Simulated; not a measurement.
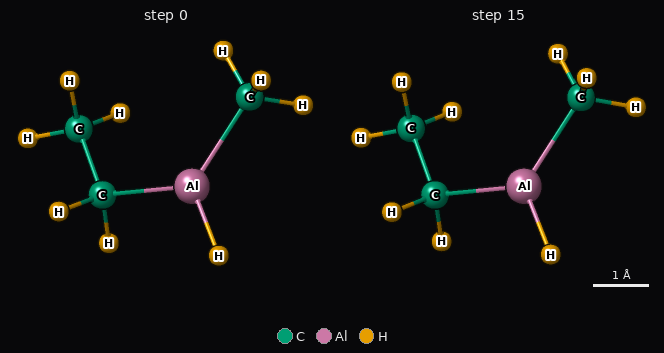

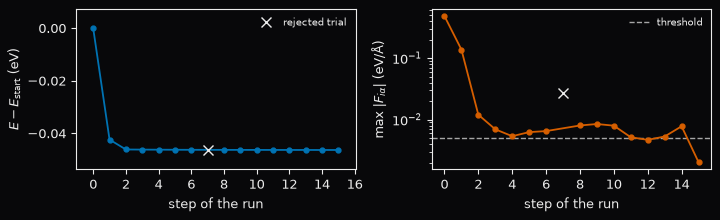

First and last geometry of a relaxation of C₃H₉Al, with the history of the run. Style: ball-and-stick. Shown at a tilt.

The start comes from PBE-D4/def2-SVP.

Method: RKS PBE0-D4/def2-TZVP. (force threshold 0.005 eV/Å; at most 150 steps)

### Read the history and describe the run.

It converged. The largest moves after the best rigid fit, 0.14 Å, are those of H atoms. Largest moves by element: H 0.14 Å, C 0.03 Å, Al 0.02 Å. Near-neighbour distances that change, for instance: C–H 1.117 → 1.099 Å, Al–C 1.979 → 1.962 Å, Al–H 1.611 → 1.596 Å, C–C 1.537 → 1.528 Å. After 14 accepted moves (15 points after the start) the energy has fallen by 0.046 eV. Largest force component: 0.49 eV/Å at the start, 0.002 eV/Å at the end. The line search rejected the trial step at point 7 of the run, counted from 0. The forces were under the threshold at step 12 (counted from 0), but the run went on from there. The run took roughly 2.1 core-minutes on a shared host.

| step | E − E(0), eV | largest force component, eV/Å | note |
| --- | --- | --- | --- |
| 0 | 0.0000 | 0.4852 |  |
| 1 | -0.0423 | 0.1385 |  |
| 2 | -0.0461 | 0.0120 |  |
| 3 | -0.0462 | 0.0070 |  |
| 4 | -0.0462 | 0.0054 |  |
| 5 | -0.0462 | 0.0063 |  |
| 6 | -0.0462 | 0.0065 |  |
| 7 | -0.0462 | 0.0274 | rejected |
| 8 | -0.0463 | 0.0080 |  |
| 9 | -0.0463 | 0.0085 |  |
| 10 | -0.0463 | 0.0080 |  |
| 11 | -0.0463 | 0.0052 |  |
| 12 | -0.0463 | 0.0047 |  |
| 13 | -0.0463 | 0.0053 |  |
| 14 | -0.0463 | 0.0078 |  |
| 15 | -0.0463 | 0.0020 |  |

Hardware: 4 threads of Intel Xeon at 2.8 GHz. The machine was shared with other jobs. The program was a development build.
